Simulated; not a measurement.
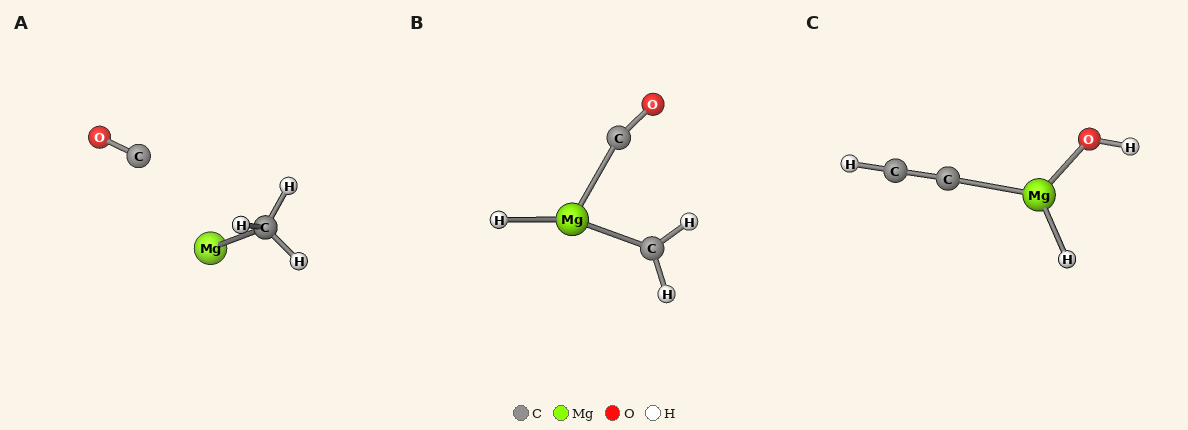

3 stationary structures of one formula. Charge −1, singlet. Geometries: PBE0-D4/def2-TZVPD. Electronic energies: RHF-CCSD(T) (frozen core)/def2-TZVPPD, without zero-point energy. No frequency run is at hand to confirm each as a minimum. Each is one conformer, not always the lowest.

Rank them by energy, lowest first.

Answer. C is lowest (Cs); A lies 143.5 kJ/mol above it (Cs), B lies 255.6 kJ/mol above it (Cs).

Timing: 3 timed runs behind this (CCSD(T)/def2-TZVPPD; inputs of 7 atoms) needed 2.1 to 2.3 min of wall time each, on 2 threads of Arm Neoverse V2. The hosts were shared with other jobs. The program was a development build.
